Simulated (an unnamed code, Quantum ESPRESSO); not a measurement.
# Lattice dynamics of BN (P6_3/mmc) in two programs, part 2 of 4

How does BN (P6_3/mmc) vibrate, and is this structure a minimum?

Quantum ESPRESSO 7.5; DFT LDA, scalar-relativistic, plane waves, PseudoDojo norm-conserving pseudopotentials.

So far. Step 2 (A probe with smearing): A gap of 4.3 eV opens on this mesh, so the crystal is taken as an insulator; the start stands at -3.6 GPa. Step 4 (Ground state): The cell stands at -0.24 GPa, close enough for stiff modes, while soft ones can move. The relaxed cell has a = 2.488, c = 6.415 Å (conventional setting).

The database entry behind the starting cell differs from later determinations by our own check (about 0.3 % short, minor phase), so it need not match the best structure at ambient conditions.

## Step 5: Phonons on a q mesh

Linear response treats each wavevector in the unit cell, with no supercell; the 3×3×1 mesh fixes the range of the force constants to be had.

File ph.in:

```
phonons
&INPUTPH
  prefix = 'x'
  outdir = './tmp'
  fildyn = 'x.dyn'
  tr2_ph = 1.0d-18
  epsil  = .true.
  ldisp  = .true.
  nq1    = 3
  nq2    = 3
  nq3    = 1
/
```

Started as:

```sh
$ OMP_NUM_THREADS=1 mpirun -n 4 ph.x -nk 4 -in ph.in > ph.out
```

Numbers of over 12 decimals in the logs are rounded to 6 here.

The log of the run:

```text
[banners, grids, parts of the stress and lines that vanish by symmetry left out]
[banner, memory and clock lines left out]
Program PHONON v.7.5

[...]
Exchange-correlation= PW
                           (   1   4   0   0   0   0   0)
[...]
(   3 q-points):
[...]
kinetic-energy cut-off    =      72.0000  Ry
     charge density cut-off    =     288.0000  Ry
     convergence threshold     =      1.0E-18
[...]
Exchange-correlation= PW
                           (   1   4   0   0   0   0   0)
[...]
q = (   0.0000000   0.0000000   0.0000000 )
     25 Sym.Ops. (with q -> -q+G )
     G cutoff =  161.2513  (  19133 G-vectors)     FFT grid: ( 25, 25, 72)
     number of k points=    36
[...]
Mode symmetry, D_6h(6/mmm) point group:
[...]
Dielectric constant
[...]
End of electric fields calculation
          Dielectric constant in cartesian axis
          (       4.879100807      -0.000000000      -0.000000000 )
          (       0.000000000       4.879100807       0.000000000 )
          (       0.000000000      -0.000000000       2.901152913 )
          Effective charges (d Force / dE) in cartesian axis without acoustic sum rule applied (asr)
           atom    1  B     Mean Z*:        2.07979
      Ex  (        2.69782       -0.00000       -0.00000 )
      Ey  (        0.00000        2.69782       -0.00000 )
      Ez  (       -0.00000        0.00000        0.84372 )
           atom    2  B     Mean Z*:        2.07979
      Ex  (        2.69782       -0.00000        0.00000 )
      Ey  (       -0.00000        2.69782        0.00000 )
      Ez  (        0.00000       -0.00000        0.84372 )
           atom    3  N     Mean Z*:       -2.07973
      Ex  (       -2.69787       -0.00000        0.00000 )
      Ey  (       -0.00000       -2.69787        0.00000 )
      Ez  (        0.00000       -0.00000       -0.84347 )
           atom    4  N     Mean Z*:       -2.07973
      Ex  (       -2.69787       -0.00000        0.00000 )
      Ey  (       -0.00000       -2.69787       -0.00000 )
      Ez  (        0.00000       -0.00000       -0.84347 )
          Effective charges Sum: Mean:        0.00011
[...]
Effective charges (d Force / dE) in cartesian axis with asr applied:
           atom    1  B     Mean Z*:        2.07976
[...]
atom    2  B     Mean Z*:        2.07976
[...]
atom    3  N     Mean Z*:       -2.07976
[...]
atom    4  N     Mean Z*:       -2.07976
[...]
Representation #   1 mode #   1
[...]
End of self-consistent calculation
     Convergence has been achieved
     Representation #   2 mode #   2
[...]
End of self-consistent calculation
     Convergence has been achieved
     Representation #   3 modes #   3   4
[...]
End of self-consistent calculation
     Convergence has been achieved
     Representation #   4 modes #   5   6
[...]
End of self-consistent calculation
     Convergence has been achieved
     Representation #   5 mode #   7
[...]
Convergence has been achieved
     Representation #   6 mode #   8
[...]
Convergence has been achieved
     Representation #   7 modes #   9  10
[...]
Convergence has been achieved
     Representation #   8 modes #  11  12
[...]
Convergence has been achieved
[...]
Dielectric constant in cartesian axis
          (       4.879100807      -0.000000000      -0.000000000 )
          (       0.000000000       4.879100807       0.000000000 )
          (       0.000000000      -0.000000000       2.901152913 )
          Effective charges (d Force / dE) in cartesian axis without acoustic sum rule applied (asr)
           atom    1  B     Mean Z*:        2.07979
      Ex  (        2.69782       -0.00000       -0.00000 )
      Ey  (        0.00000        2.69782       -0.00000 )
      Ez  (       -0.00000        0.00000        0.84372 )
           atom    2  B     Mean Z*:        2.07979
      Ex  (        2.69782       -0.00000        0.00000 )
      Ey  (       -0.00000        2.69782        0.00000 )
      Ez  (        0.00000       -0.00000        0.84372 )
           atom    3  N     Mean Z*:       -2.07973
      Ex  (       -2.69787       -0.00000        0.00000 )
      Ey  (       -0.00000       -2.69787        0.00000 )
      Ez  (        0.00000       -0.00000       -0.84347 )
           atom    4  N     Mean Z*:       -2.07973
      Ex  (       -2.69787       -0.00000        0.00000 )
      Ey  (       -0.00000       -2.69787       -0.00000 )
      Ez  (        0.00000       -0.00000       -0.84347 )
          Effective charges Sum: Mean:        0.00011
[...]
Effective charges (d Force / dE) in cartesian axis with asr applied:
           atom    1  B     Mean Z*:        2.07976
[...]
atom    2  B     Mean Z*:        2.07976
[...]
atom    3  N     Mean Z*:       -2.07976
[...]
atom    4  N     Mean Z*:       -2.07976
[...]
Effective charges (d P / du) in cartesian axis
[...]
q = (    0.000000000   0.000000000   0.000000000 )
[...]
freq (    1) =      -0.037631 [THz] =      -1.255245 [cm-1]
     freq (    2) =      -0.037631 [THz] =      -1.255245 [cm-1]
     freq (    3) =       0.030798 [THz] =       1.027302 [cm-1]
     freq (    4) =       1.590938 [THz] =      53.067985 [cm-1]
     freq (    5) =       1.590938 [THz] =      53.067985 [cm-1]
     freq (    6) =       3.658033 [THz] =     122.018831 [cm-1]
     freq (    7) =      22.557262 [THz] =     752.429260 [cm-1]
     freq (    8) =      24.485937 [THz] =     816.762945 [cm-1]
     freq (    9) =      41.596669 [THz] =    1387.515512 [cm-1]
     freq (   10) =      41.596669 [THz] =    1387.515512 [cm-1]
     freq (   11) =      41.597383 [THz] =    1387.539354 [cm-1]
     freq (   12) =      41.597383 [THz] =    1387.539354 [cm-1]
[...]
Mode symmetry, D_6h(6/mmm) point group:
     freq (   1-   2) =         -1.3  [cm-1]   --> E_1u            I
     freq (   3-   3) =          1.0  [cm-1]   --> A_2u            I
     freq (   4-   5) =         53.1  [cm-1]   --> E_2g            R
     freq (   6-   6) =        122.0  [cm-1]   --> B_1g
     freq (   7-   7) =        752.4  [cm-1]   --> A_2u            I
     freq (   8-   8) =        816.8  [cm-1]   --> B_1g
     freq (   9-  10) =       1387.5  [cm-1]   --> E_2g            R
     freq (  11-  12) =       1387.5  [cm-1]   --> E_1u            I
[...]
Mode symmetry, C_2v (mm2)  point group:
[...]
Convergence has been achieved
[...]
Convergence has been achieved
[...]
Convergence has been achieved
[...]
Convergence has been achieved
[...]
Convergence has been achieved
[...]
Convergence has been achieved
[...]
q = (    0.000000000   0.384900179   0.000000000 )
[...]
freq (    1) =       6.297936 [THz] =     210.076541 [cm-1]
     freq (    2) =       6.509068 [THz] =     217.119154 [cm-1]
[...]
Mode symmetry, C_2v (mm2)  point group:
     freq (   1-   1) =        210.1  [cm-1]   --> B_2  D_4  S_4
     freq (   2-   2) =        217.1  [cm-1]   --> B_2  D_4  S_4
     freq (   3-   3) =        487.0  [cm-1]   --> B_1  D_3  S_3
     freq (   4-   4) =        490.3  [cm-1]   --> B_1  D_3  S_3
     freq (   5-   5) =        665.7  [cm-1]   --> B_2  D_4  S_4
     freq (   6-   6) =        710.0  [cm-1]   --> B_2  D_4  S_4
     freq (   7-   7) =        911.9  [cm-1]   --> A_1  D_1  S_1
     freq (   8-   8) =        914.5  [cm-1]   --> A_1  D_1  S_1
     freq (   9-   9) =       1309.3  [cm-1]   --> B_1  D_3  S_3
     freq (  10-  10) =       1310.6  [cm-1]   --> B_1  D_3  S_3
     freq (  11-  11) =       1436.9  [cm-1]   --> A_1  D_1  S_1
     freq (  12-  12) =       1474.6  [cm-1]   --> A_1  D_1  S_1
[...]
Mode symmetry, D_3h (-62m) point group:
[...]
Convergence has been achieved
[...]
Convergence has been achieved
     Representation #   3 mode #   3
[...]
Convergence has been achieved
     Representation #   4 mode #   4
[...]
Convergence has been achieved
     Representation #   5 modes #   5   6
[...]
Convergence has been achieved
     Representation #   6 modes #   7   8
[...]
Convergence has been achieved
     Representation #   7 modes #   9  10
[...]
End of self-consistent calculation
     Convergence has been achieved
     Representation #   8 modes #  11  12
[...]
End of self-consistent calculation
     Convergence has been achieved
[...]
q = (    0.333333333   0.577350269   0.000000000 )
[...]
freq (    5) =      26.210318 [THz] =     874.282115 [cm-1]
     freq (    6) =      26.357583 [THz] =     879.194347 [cm-1]
     freq (    7) =      32.222323 [THz] =    1074.820990 [cm-1]
     freq (    8) =      32.222323 [THz] =    1074.820990 [cm-1]
     freq (    9) =      35.992198 [THz] =    1200.570482 [cm-1]
     freq (   10) =      35.992198 [THz] =    1200.570482 [cm-1]
     freq (   11) =      39.040050 [THz] =    1302.235904 [cm-1]
     freq (   12) =      39.193674 [THz] =    1307.360254 [cm-1]
[...]
Mode symmetry, D_3h (-62m) point group:
     freq (   1-   2) =        327.3  [cm-1]   --> E''
     freq (   3-   4) =        579.0  [cm-1]   --> E''
     freq (   5-   5) =        874.3  [cm-1]   --> A'_2
     freq (   6-   6) =        879.2  [cm-1]   --> A'_1
     freq (   7-   8) =       1074.8  [cm-1]   --> E'
     freq (   9-  10) =       1200.6  [cm-1]   --> E'
     freq (  11-  11) =       1302.2  [cm-1]   --> A'_2
     freq (  12-  12) =       1307.4  [cm-1]   --> A'_1
```

Read from the output:

```
miss of the charge sum rule                                        : 5.00e-4 e
largest acoustic frequency at the zone centre before the sum rule  : -1.26 cm⁻¹
highest optical zone-centre mode (no LO-TO term)                   : 1388 cm⁻¹
lowest optical zone-centre mode                                    : 53.07 cm⁻¹
mean high-frequency dielectric constant                            : 4.220
largest Born charge in size (third of the trace)                   : 2.080 e
lowest mode on the q mesh (acoustic ones at the zone centre apart) : 53.07 cm⁻¹
```

Frequencies (cm⁻¹) at each irreducible wavevector; negative means imaginary. Frequencies by wavevector:

| q (fractions) | star | mode 1 | mode 2 | mode 3 | mode 4 | mode 10 | mode 11 | mode 12 |
| --- | --- | --- | --- | --- | --- | --- | --- | --- |
| 0 0 0 | 1 | -1.26 | -1.26 | 1.03 | 53.07 | 1388 | 1388 | 1388 |
| 0 0.3333 0 | 6 | 210.1 | 217.1 | 487 | 490.4 | 1311 | 1437 | 1475 |
| 0.3333 0.3333 0 | 2 | 327.3 | 327.3 | 579 | 579 | 1201 | 1302 | 1307 |

Born charge (rows field, columns displacement), before the sum rule (e), principal values of the symmetric part by kind of site:

| atom | atoms with these values | low | middle | high | mean |
| --- | --- | --- | --- | --- | --- |
| B1 | 2 | 0.84 | 2.70 | 2.70 | 2.08 |
| N3 | 2 | -2.70 | -2.70 | -0.84 | -2.08 |

In full for N3:

```
-2.70  0.00  0.00
 0.00 -2.70  0.00
 0.00  0.00 -0.84
```

High-frequency dielectric tensor:

```
4.88 0.00 0.00
0.00 4.88 0.00
0.00 0.00 2.90
```

The acoustic modes at Γ come out as far as 1.3 cm⁻¹ from zero, where they should vanish, a small numerical error; the Born charges miss their sum rule by 5.0e-4 e, which is good.

## Step 6: Force constants in real space

The dynamical matrices of the mesh are Fourier-transformed to force constants in real space, after the long-range dipole part is taken out.

File q2r.in:

```
&INPUT
  fildyn = 'x.dyn'
  zasr   = 'simple'
  flfrc  = 'x.fc'
/
```

Started as:

```sh
$ q2r.x < q2r.in > q2r.out
```

The log of the run:

```text
[banners, grids, parts of the stress and lines that vanish by symmetry left out]
[banner, memory and clock lines left out]
Program Q2R v.7.5

  reading grid info from file x.dyn0

  reading force constants from file x.dyn1
 macroscopic fields = T
   4.87910   0.00000   0.00000
  -0.00000   4.87910  -0.00000
[...]
na=            1
[...]
na=            2
[...]
na=            3
[...]
na=            4
[...]
-0.00000  -2.69787  -0.00000
   0.00000  -0.00000  -0.84347
  alpha Ewald:   0.559900
  nqs=            1
 q=   0.00000000  0.00000000  0.00000000
  reading force constants from file x.dyn2
  alpha Ewald:   0.559900
  nqs=            6
 q=   0.00000000  0.38490018  0.00000000
[...]
reading force constants from file x.dyn3
  alpha Ewald:   0.559900
  nqs=            2
 q=   0.33333333  0.57735027  0.00000000
 q=  -0.33333333 -0.57735027  0.00000000

      q-space grid ok, #points =    9

      fft-check success (sum of imaginary terms < 10^-12)
```

## Step 7: Interpolated phonon bands

From the force constants any wavevector is cheap; points of the mesh come back as solved, but for the sum rule and, in polar crystals, the LO-TO term at Γ; the rest is interpolation.

File matdyn.in:

```
&INPUT
  asr              = 'simple'
  flfrc            = 'x.fc'
  flfrq            = 'x.freq'
  flvec            = 'x.modes'
  q_in_band_form   = .true.
  q_in_cryst_coord = .true.
/
12
  0.0000000   0.0000000   0.0000000  12  ! GAMMA
  0.5000000   0.0000000   0.0000000  12  ! M
  0.3333333   0.3333333   0.0000000  12  ! K
  0.0000000   0.0000000   0.0000000  12  ! GAMMA
  0.0000000   0.0000000   0.5000000  12  ! A
  0.5000000   0.0000000   0.5000000  12  ! L
  0.3333333   0.3333333   0.5000000  12  ! H
  0.0000000   0.0000000   0.5000000   1  ! A
  0.5000000   0.0000000   0.5000000  12  ! L
  0.5000000   0.0000000   0.0000000   1  ! M
  0.3333333   0.3333333   0.5000000  12  ! H
  0.3333333   0.3333333   0.0000000   1  ! K
```

Started as:

```sh
$ matdyn.x -in matdyn.in > matdyn.out
```

The log of the run:

```text
[banner, memory and clock lines left out]
Program MATDYN v.7.5

 mass for atomic type   1 not given; uses mass from file x.fc
 mass for atomic type   2 not given; uses mass from file x.fc
```

This step gave:

```yaml
lowest_frequency_on_the_path: -202.5 cm⁻¹
```

Matdyn.x, sum rule simple. Phonon branches along the path, in cm⁻¹:

| point | branch 1 | branch 2 | branch 3 | branch 4 | branch 9 | branch 10 | branch 11 | branch 12 |
| --- | --- | --- | --- | --- | --- | --- | --- | --- |
| Γ | 0 | 0 | 0 | 53 | 1388 | 1388 | 1388 | 1620 |
| M | 326 | 328 | 570 | 590 | 1262 | 1267 | 1306 | 1334 |
| K | 327 | 327 | 579 | 579 | 1201 | 1201 | 1302 | 1307 |
| Γ | 0 | 0 | 0 | 53 | 1388 | 1388 | 1388 | 1620 |
| A | -202 | -202 | 86 | 89 | 1382 | 1382 | 1392 | 1392 |
| L | 329 | 330 | 507 | 608 | 1264 | 1266 | 1314 | 1355 |
| H | 330 | 330 | 580 | 580 | 1208 | 1208 | 1305 | 1305 |
| A | -202 | -202 | 86 | 89 | 1382 | 1382 | 1392 | 1392 |
| jump to L | 329 | 330 | 507 | 608 | 1264 | 1266 | 1314 | 1355 |
| M | 326 | 328 | 570 | 590 | 1262 | 1267 | 1306 | 1334 |
| jump to H | 330 | 330 | 580 | 580 | 1208 | 1208 | 1305 | 1305 |
| K | 327 | 327 | 579 | 579 | 1201 | 1201 | 1302 | 1307 |

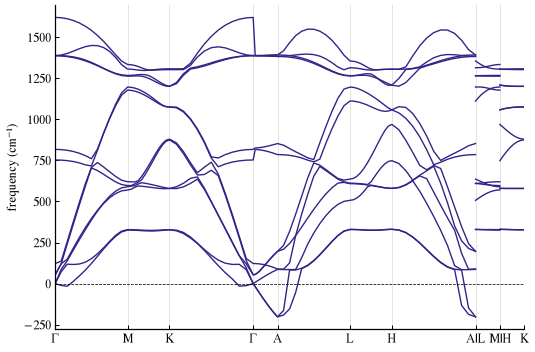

Phonon branches along the path.

The path dips to 203i cm⁻¹ between the solved wavevectors, whose modes are all real, so the dip may come from the interpolation.

## Step 8: Density of states

Sums over the zone need many more wavevectors than were solved, so the interpolation is sampled on a dense mesh.

File matdyn.in:

```
&INPUT
  asr    = 'simple'
  flfrc  = 'x.fc'
  dos    = .true.
  fldos  = 'x.dos'
  nk1    = 21
  nk2    = 21
  nk3    = 7
  deltaE = 1.0
/
```

Started as:

```sh
$ matdyn.x -in matdyn.in > matdyn.out
```

The log of the run:

```text
[banner, memory and clock lines left out]
Program MATDYN v.7.5

 mass for atomic type   1 not given; uses mass from file x.fc
 mass for atomic type   2 not given; uses mass from file x.fc
```

Numbers from this step:

```yaml
share_of_modes_beyond_3i_cm_minus1_on_the_dense_interpolated_mesh: 0.0025
```

The phonon density of states has structure finer than the step of the table below, so its rows give means over 100 cm⁻¹, whole bins alone (the curve runs from -179 to 1614 cm⁻¹). Peaks (cm⁻¹: height): total 316.4: 0.0248, 613.5: 0.0227, 1075.5: 0.00813, 1306.5: 0.0433; B 613.5: 0.0169, 1306.5: 0.0255; N 316.4: 0.0216, 690.5: 0.00593, 1075.5: 0.00676, 1306.5: 0.0178.

Tetrahedra. Table of phonon density of states by wavenumber; means over each step; values in 1/cm⁻¹/cell:

| wavenumber (cm⁻¹) | total | B | N |
| --- | --- | --- | --- |
| -100 | 1.5e-4 | 6.3e-5 | 8.2e-5 |
| 0 | 6.9e-4 | 2.9e-4 | 3.9e-4 |
| 100 | 0.00498 | 0.00199 | 0.00300 |
| 200 | 0.00676 | 0.00224 | 0.00452 |
| 300 | 0.0117 | 0.00226 | 0.00941 |
| 400 | 0.00319 | 0.00140 | 0.00179 |
| 500 | 0.00496 | 0.00221 | 0.00275 |
| 600 | 0.0150 | 0.0104 | 0.00458 |
| 700 | 0.0123 | 0.00735 | 0.00496 |
| 800 | 0.00721 | 0.00366 | 0.00355 |
| 900 | 0.00297 | 0.00115 | 0.00182 |
| 1000 | 0.00378 | 0.00122 | 0.00256 |
| 1100 | 0.00534 | 9.6e-4 | 0.00438 |
| 1200 | 0.00235 | 0.00131 | 0.00104 |
| 1300 | 0.0206 | 0.0125 | 0.00811 |
| 1400 | 0.0129 | 0.00793 | 0.00497 |
| 1500 | 0.00353 | 0.00213 | 0.00140 |

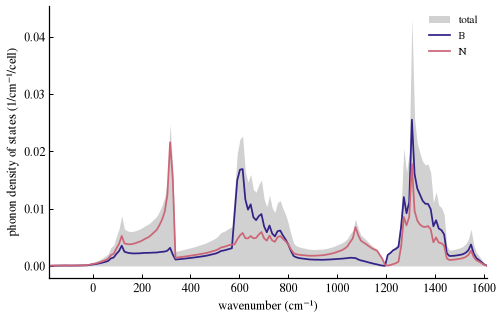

Phonon density of states, plotted against wavenumber.

## Step 9: Modes with the sum rule

A rigid shift of the crystal must cost nothing, but grids and finite bases break this; the acoustic sum rule is imposed before the matrix is diagonalised again. With Born charges the intensities follow, and the static dielectric tensor.

File dynmat.in:

```
&INPUT
  fildyn = 'x.dyn1'
  asr    = 'simple'
  fileig = 'dynmat.eig'
  lperm  = .true.
/
```

Started as:

```sh
$ dynmat.x -in dynmat.in > dynmat.out
```

The log of the run:

```text
[banner, memory and clock lines left out]
Program DYNMAT v.7.5

     Reading Dynamical Matrix from file x.dyn1
     ...Force constants read
     ...epsilon and Z* read
     A direction for q was not specified:TO-LO splitting will be absent

     Polarizability (A^3 units)
     multiply by 0.482332 for Clausius-Mossotti correction
        10.615617    0.000000    0.000000
        -0.000000   10.615617   -0.000000
        -0.000000    0.000000    5.202729

     IR activities are in (D/A)^2/amu units

# mode   [cm-1]    [THz]      IR
    1     -0.00   -0.0000    0.0000
    2     -0.00   -0.0000    0.0000
    3      0.00    0.0000    0.0000
    4     53.08    1.5914    0.0000
    5     53.08    1.5914    0.0000
    6    122.01    3.6579    0.0000
    7    752.43   22.5573    5.3820
    8    816.76   24.4859    0.0000
    9   1387.52   41.5967   55.0442
   10   1387.52   41.5967   55.0442
   11   1387.54   41.5974    0.0000
   12   1387.54   41.5974    0.0000

Electronic dielectric permittivity tensor (relative, adimensional)
         4.879101    0.000000    0.000000
        -0.000000    4.879101   -0.000000
        -0.000000    0.000000    2.901153

 ... with zone-center polar mode contributions
         6.652327   -0.000000    0.000000
        -0.000000    6.652327    0.000000
         0.000000    0.000000    3.490733

 [cm-1]
[end of the log left out, with the tail of the file of modes that dynmat.x writes under the same name]
```

Read from the output:

| Property | Result |
| --- | --- |
| lowest optical zone-centre mode | 53.08 cm⁻¹ |
| mean static dielectric constant | 5.598 |

Unit eigenvectors of the mass-weighted matrix after the sum rule; no LO-TO term. Modes at Γ, with each element's share of the kinetic energy:

| mode | frequency (cm⁻¹) | B % | N % |
| --- | --- | --- | --- |
| 1 | 0.0 | 44 | 56 |
| 2 | 0.0 | 44 | 56 |
| 3 | 0.0 | 44 | 56 |
| 4 | 53.1 | 44 | 56 |
| 5 | 53.1 | 44 | 56 |
| 6 | 122.0 | 44 | 56 |
| 7 | 752.4 | 56 | 44 |
| 8 | 816.8 | 56 | 44 |
| 9 | 1387.5 | 56 | 44 |
| 10 | 1387.5 | 56 | 44 |
| 11 | 1387.5 | 56 | 44 |
| 12 | 1387.5 | 56 | 44 |

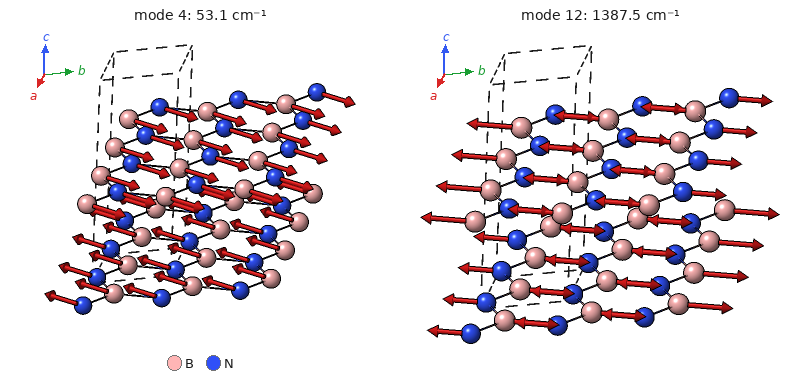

Displacement patterns of modes 4 and 12 at Γ; arrows are exaggerated. 4×3×1 cells are drawn.

Degenerate modes summed, no LO-TO term. Infrared lines, with heights relative to the strongest:

| position (cm⁻¹) | lines merged | IR intensity, relative |
| --- | --- | --- |
| 53 | 2 | 0.0 |
| 122 | 1 | 0.0 |
| 752 | 1 | 4.9 |
| 817 | 1 | 0.0 |
| 1388 | 4 | 100 |

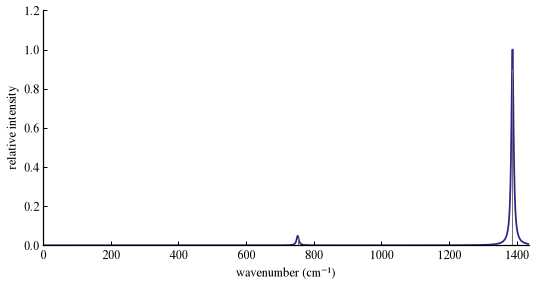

The infrared spectrum, broadened with Lorentzians of width 8 cm⁻¹; bars mark the lines.

Static dielectric tensor (ions relaxed, fixed cell):

```
6.65 0.00 0.00
0.00 6.65 0.00
0.00 0.00 3.49
```

The rule moves no optical mode by more than 0.1 cm⁻¹.

(Part 2 of 4 ends here.)

[Host names and launcher messages were left out of these logs when they were recorded.]

[Logs are printed without paths, hosts, clocks, repeated set-up lines and the standing remarks that a program may print on its own settings, such as how far it seeks lower states.]

[Hosts, paths, dates, database ids (printed as entryN), source tags and the programs' standing remarks are cut or masked in the printed files.]
